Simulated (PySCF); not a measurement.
## Electronic structure of C$_{4}$H$_{6}$NOSi (SMILES N#C[C]1CC[SiH2]O1) (doublet) in real space

```xyz
13

N     1.7854   -3.1309    0.5319
C     1.3163   -2.0787    0.3834
C     0.7133   -0.8621    0.2111
C    -0.7696   -0.6617    0.3030
C    -1.1021    0.6803   -0.3626
Si    0.5603    1.6191   -0.3038
O     1.4396    0.2430   -0.0267
H    -1.0494   -0.6338    1.3636
H    -1.3004   -1.5041   -0.1459
H    -1.4144    0.5147   -1.3943
H    -1.9301    1.1718    0.1418
H     0.7139    2.4947    0.8528
H     1.0328    2.1482   -1.5719
```

Geometry: GFN2-xTB.

These are results of UKS B3LYP, pcH-1 on C H N O Si, non-relativistic, mean-field spin-orbit, GIAO (PySCF), not measurements.

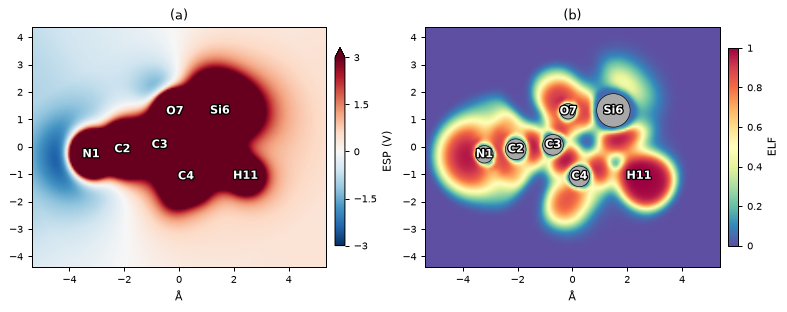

Figure 1. (a) molecular electrostatic potential; (b) ELF on the plane of atoms C2, C3 and C4. Grey discs cover the atomic cores in the ELF map.

What do the fields say about this system?

Atoms in the plane: N, C, Si, O and H. C–N (1.16 Å): the ELF peaks at about 0.90 between the atoms: a short, multiple covalent bond. C–O (1.34 Å): the ELF peaks at about 0.90 between the atoms: a shared but strongly polarised pair. C–C (1.37 Å): the ELF peaks at about 0.95 between the atoms, as expected for localised, covalent bonding. Si–O (1.66 Å): the ELF peaks at about 0.90 between the atoms: a polar covalent bond. C–C (1.50 Å): the ELF peaks at about 0.95 between the atoms: a shared electron pair. The ELF also peaks beside N1 and O7, away from the bonds: non-bonding electrons, paired or unpaired. In this plane, outside the dense part of the molecule, the potential is most negative (−2.4 V) near N1.

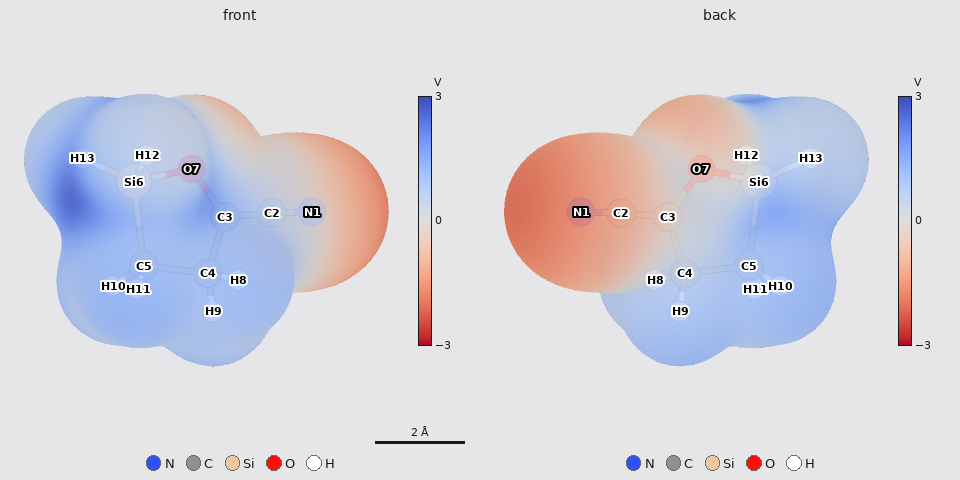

Figure 2. The molecular electrostatic potential painted on the density surface at 0.002 e/bohr³, seen from the front and from behind; red is negative and blue positive.

Which sites attract a positive test charge, and which a negative one?

A positive charge is drawn to the negative regions and a negative charge to the positive ones. The most negative region (about −2.0 V, or −46 kcal/mol for a unit charge) lies over N1, the most positive (about +2.4 V, or +55 kcal/mol for a unit charge) over Si6. N1 is a likely acceptor of a hydrogen bond.

Run time: the PySCF run behind this (13 atoms in its input) took 67 s (wall time) on one thread of Arm Neoverse V1, with a peak memory of 0.89 GiB. The host was shared, so the time is rough.
